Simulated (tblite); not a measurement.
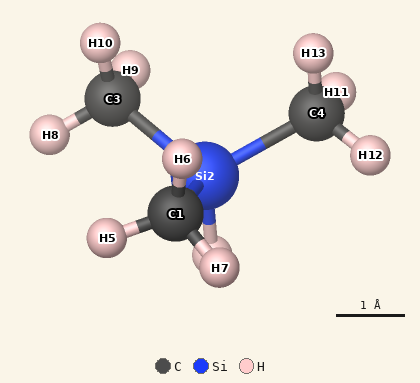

*The input geometry (ball-and-stick view, seen at a tilt; atoms are numbered from 1 in the order of the input).*

Bond lengths as drawn: C–H 1.09 Å, C–Si 1.90 Å and H–Si 1.48 Å.

Frequency calculation, with input and output: C3H10Si

System: C3H10Si, SMILES C[SiH](C)C.
Method: GFN2-xTB harmonic vibrations, gas phase (tblite 0.8.0).

## The input
```
{"job": {"kind": "ir", "xc": "GFN2-xTB", "basis": "xTB"}, "charge": 0, "multiplicity": 1}
C     -1.420546     1.088335    -0.048613
Si     0.059790    -0.002893    -0.541001
C      1.646271     0.700323     0.241493
C     -0.229031    -1.780575     0.075250
H     -1.208396     2.140402    -0.213780
H     -1.673735     0.966594     1.001107
H     -2.304601     0.838769    -0.627538
H      1.890165     1.673802    -0.174006
H      2.497062     0.048430     0.066562
H      1.542256     0.821584     1.316383
H      0.589707    -2.434270    -0.210236
H     -1.141370    -2.199600    -0.338665
H     -0.314396    -1.817433     1.157883
H      0.202642    -0.011447    -2.009323
```

The first line tells a small driver script what to run in tblite; the rest is the geometry in Å.

Run on 1 CPU thread, shared host.

Command:
```bash
OMP_NUM_THREADS=1 python <driver script> task.json out
```

## What the program printed
```
mode    cm-1     km/mol
  1     102.1      0.01
  2     115.9      0.04
  3     122.3      0.03
  4     176.9      1.75
  5     178.4      1.80
  6     217.1      7.48
  7     618.8     71.84
  8     623.6     73.12
  9     654.4     10.44
 10     745.8      9.75
 11     746.8      9.43
 12     781.3      0.05
 13     803.3      4.93
 14     804.1      4.17
 15     856.2    175.89
 16     866.0    276.54
 17     866.6    278.06
 18    1375.2     13.84
 19    1375.8     13.98
 20    1378.8      2.40
 21    1486.1      0.02
 22    1491.6      0.08
 23    1491.6      0.05
 24    1492.1      0.03
 25    1492.7      0.02
 26    1498.7      0.32
 27    2156.5    368.96
 28    3031.2      5.56
 29    3031.4      7.90
 30    3036.8     74.06
 31    3038.3     20.53
 32    3040.3     13.84
 33    3041.4     15.99
 34    3042.6     21.23
 35    3046.4     61.23
 36    3047.1     51.78
ZPE 310.277  H(298)-E 333.205  G(298)-E 229.263 kJ/mol  S 348.62 J/(mol K)
```

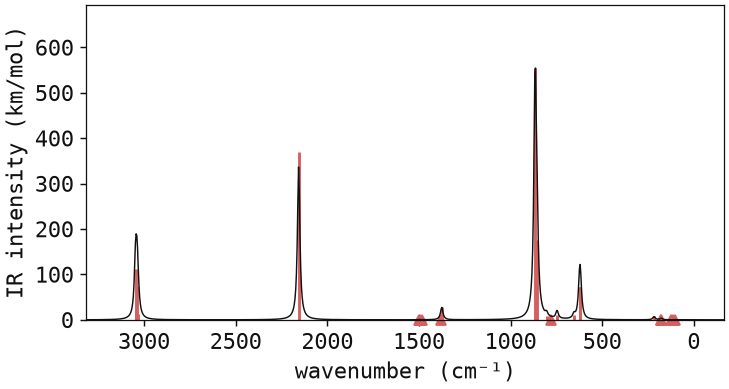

*Harmonic infrared spectrum, unscaled: sticks (degenerate modes added up, dark ones marked on the axis) with a Lorentzian envelope of 16 cm⁻¹ full width, scaled to the tallest stick.*

36 modes from 102 to 3047 cm⁻¹, none imaginary. The strongest line is at 866 cm⁻¹ (555 km/mol).

## Key numbers

| quantity | value |
| --- | --- |
| outcome | converged |
| total energy | −360.0411 eV |
| zero-point energy | 74.1580 kcal/mol |
| peak memory | 0.31 GiB |

The GFN2-xTB harmonic vibrations run behind this (14 atoms in its input) took 0.26 s on one thread of Arm Neoverse V2. The machine was shared, so the time is rough.
